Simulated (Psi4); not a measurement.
**GaNH4 (charge +1): single-point calculation**

System: GaNH4 (GaH2(NH2)), charge +1, multiplicity 2.
Method: BP86/cc-pVDZ, UKS (Psi4 1.11).

The run did not end well. The geometry is that of the parent species in another charge or spin state. The geometry comes from this level: GFN2-xTB.

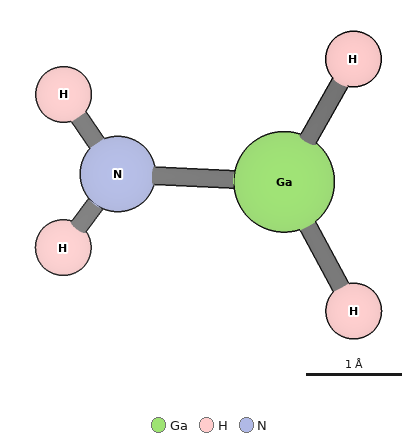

Figure 1. The structure as given in the input (ball-and-stick view, seen at a tilt). Sticks mark near contacts. Bond lengths as drawn: Ga–H 1.55 Å, Ga–N 1.80 Å and H–N 1.01 Å.

### Input file (calc.py)
```python
import psi4

psi4.set_memory(1600000000)
psi4.set_num_threads(1)
psi4.core.set_output_file('output.dat', False)

molecule = psi4.geometry("""
1 2
Ga     0.424050     0.733460     0.007650
H      1.890040     0.754090     0.501460
H     -0.291350     2.018260    -0.474150
N     -0.478200    -0.825800    -0.001250
H     -1.435720    -0.951110    -0.308080
H     -0.108820    -1.728900     0.274370
symmetry c1
""")

psi4.set_options({
    'basis': 'cc-pVDZ',
    'reference': 'uks',
    'puream': True,
    'scf_type': 'pk',
    'dft_radial_points': 99,
    'dft_spherical_points': 590,
    'maxiter': 150,
    'level_shift': 0.3,
    'level_shift_cutoff': 1e-09,
    'd_convergence': 1e-06,
})

e = psi4.energy("BP86")
print(f'total energy {e:.8f} hartree = {e * 27.211386:.5f} eV')
```

Launch command:
```bash
python calc.py
```

### What the program printed
```
=> Loading Basis Set <=

    Name: CC-PVDZ
    Role: ORBITAL
    Keyword: BASIS

         ---------------------------------------------------------
                                   SCF
                              UKS Reference
                        1 Threads,   1525 MiB Core
         ---------------------------------------------------------

  ==> Geometry <==

    Molecular point group: c1
    Full point group: C1

    Geometry (in Angstrom), charge = 1, multiplicity = 2:

       Center              X                  Y                   Z               Mass
    ------------   -----------------  -----------------  -----------------  -----------------
         GA           0.164319011264     0.284017742345     0.001861970818    68.925573500000
         H            1.630309011264     0.304647742345     0.495671970818     1.007825032230
         H           -0.551080988736     1.568817742345    -0.479938029182     1.007825032230
         N           -0.737930988736    -1.275242257655    -0.007038029182    14.003074004430
         H           -1.695450988736    -1.400552257655    -0.313868029182     1.007825032230
         H           -0.368550988736    -2.178342257655     0.268581970818     1.007825032230

  Running in c1 symmetry.

  Rotational constants: A =      3.34074  B =      0.34560  C =      0.31321 [cm^-1]
  Rotational constants: A = 100152.93031  B =  10360.90765  C =   9389.66401 [MHz]
  Nuclear repulsion =  108.906552615978484

  Charge       = 1
  Multiplicity = 2
  Electrons    = 41
  Nalpha       = 21
  Nbeta        = 20

  ==> Algorithm <==

  SCF Algorithm Type is PK.
  DIIS enabled.
  MOM disabled.
  Fractional occupation disabled.
  Guess Type is SAD.
  Energy threshold   = 1.00e-06
  Density threshold  = 1.00e-06
  Integral threshold = 1.00e-12

  ==> Primary Basis <==

  Basis Set: CC-PVDZ
    Blend: CC-PVDZ
    Number of shells: 29
    Number of basis functions: 61
    Number of Cartesian functions: 64
    Spherical Harmonics?: true
    Max angular momentum: 2

  ==> DFT Potential <==

   => LibXC <=

    Version 7.1.2

   => Composite Functional: BP86 <=

    BP86 GGA Exchange-Correlation Functional

    Deriv               =              1
    GGA                 =           TRUE
    Meta                =          FALSE

    Exchange Hybrid     =          FALSE
    MP2 Hybrid          =          FALSE

   => Exchange Functionals <=

    1.0000     XC_GGA_X_B88

   => Correlation Functionals <=

    1.0000     XC_GGA_C_P86

   => LibXC Density Thresholds  <==

    XC_GGA_C_P86:  1.00E-15
    XC_GGA_X_B88:  1.00E-15

   => Molecular Quadrature <=

    Radial Scheme          =       TREUTLER
    Pruning Scheme         =           NONE
    Nuclear Scheme         =       TREUTLER

    Blocking Scheme        =         OCTREE
    BS radius alpha        =              1
    Pruning alpha          =              1
    Radial Points          =             99
    Spherical Points       =            590
    Total Points           =         335261
    Total Blocks           =           2426
    Max Points             =            256
    Max Functions          =             61
    Weights Tolerance      =       1.00E-15

  ==> Integral Setup <==

  Using in-core PK algorithm.
   Calculation information:
      Number of atoms:                   6
      Number of AO shells:              29
      Number of primitives:            132
      Number of atomic orbitals:        64
      Number of basis functions:        61

      Integral cutoff                 1.00e-12
      Number of threads:                 1

  Performing in-core PK
  Using 3577772 doubles for integral storage.
  We computed 94781 shell quartets total.
  Whereas there are 94830 unique shell quartets.

  ==> DiskJK: Disk-Based J/K Matrices <==

    J tasked:                  Yes
    K tasked:                   No
    wK tasked:                  No
    Memory [MiB]:              578
    Schwarz Cutoff:          1E-12

  Cached 100.0% of DFT collocation blocks in 0.552 [GiB].

  Minimum eigenvalue in the overlap matrix is 2.0711715068E-02.
  Reciprocal condition number of the overlap matrix is 4.6499910043E-03.
    Using symmetric orthogonalization.

  ==> Pre-Iterations <==

  SCF Guess: Superposition of Atomic Densities via on-the-fly atomic UHF (no occupation information).

   -------------------------
    Irrep   Nso     Nmo
   -------------------------
     A         61      61
   -------------------------
    Total      61      61
   -------------------------

  ==> Iterations <==

                        Total Energy        Delta E     RMS |[F,P]|

   @UKS iter SAD: -1978.64719688966488   -1.97865e+03   0.00000e+00
   @UKS iter   1: -1981.21328998643685   -2.56609e+00   1.69082e-02 DIIS/ADIIS/SHIFT
   @UKS iter   2: -1981.64829403602789   -4.35004e-01   1.34411e-02 DIIS/ADIIS/SHIFT
   @UKS iter   3: -1981.86508567099622   -2.16792e-01   2.16498e-03 DIIS/ADIIS/SHIFT
   @UKS iter   4: -1981.87545371121723   -1.03680e-02   3.70429e-04 DIIS/ADIIS/SHIFT
   @UKS iter   5: -1981.87580321578253   -3.49505e-04   1.98319e-04 DIIS/ADIIS/SHIFT
   @UKS iter   6: -1981.87589590770631   -9.26919e-05   4.80672e-05 DIIS/SHIFT
   @UKS iter   7: -1981.87591538717902   -1.94795e-05   2.61035e-05 DIIS/SHIFT
   @UKS iter   8: -1981.87593190861776   -1.65214e-05   2.64228e-05 DIIS/SHIFT
   @UKS iter   9: -1981.87595191250239   -2.00039e-05   3.16350e-05 DIIS/SHIFT
[... 131 lines of further cycles ...]
   @UKS iter 141: -1981.88166013393175   -2.81973e-08   1.76131e-05 DIIS/SHIFT
   @UKS iter 142: -1981.88166026629597   -1.32364e-07   1.63141e-05 DIIS/SHIFT
   @UKS iter 143: -1981.88166034829214   -8.19962e-08   1.55905e-05 DIIS/SHIFT
   @UKS iter 144: -1981.88166040946498   -6.11728e-08   1.51011e-05 DIIS/SHIFT
   @UKS iter 145: -1981.88166042575176   -1.62868e-08   1.52599e-05 DIIS/SHIFT
   @UKS iter 146: -1981.88166042858734   -2.83558e-09   1.54154e-05 DIIS/SHIFT
   @UKS iter 147: -1981.88166045751836   -2.89310e-08   1.52027e-05 DIIS/SHIFT
   @UKS iter 148: -1981.88166041506429    4.24541e-08   1.59059e-05 DIIS/SHIFT
   @UKS iter 149: -1981.88166033207403    8.29903e-08   1.69598e-05 DIIS/SHIFT
   @UKS iter 150: -1981.88166044556419   -1.13490e-07   1.55104e-05 DIIS/SHIFT

PsiException: Could not converge SCF iterations in 150 iterations.

  Failed to converge.
```

### Standard output
```
Traceback (most recent call last):
  [frames left out]
psi4.driver.p4util.exceptions.SCFConvergenceError: Could not converge SCF iterations in 150 iterations.
```

### What the run reported

- outcome: not converged
- hardware: 1 thread of Intel Xeon (Granite Rapids), 64 GiB of memory available, shared host
- wall time: 77 s
- peak memory: 1 GiB

### Diagnosis

The run did not converge: “psi4.driver.p4util.exceptions.SCFConvergenceError: Could not converge SCF iterations in 150 iterations.” Its last values aren't those of a finished run. Also noted for this run: occupations held by overlap or a lasting level shift; may not be the lowest state.
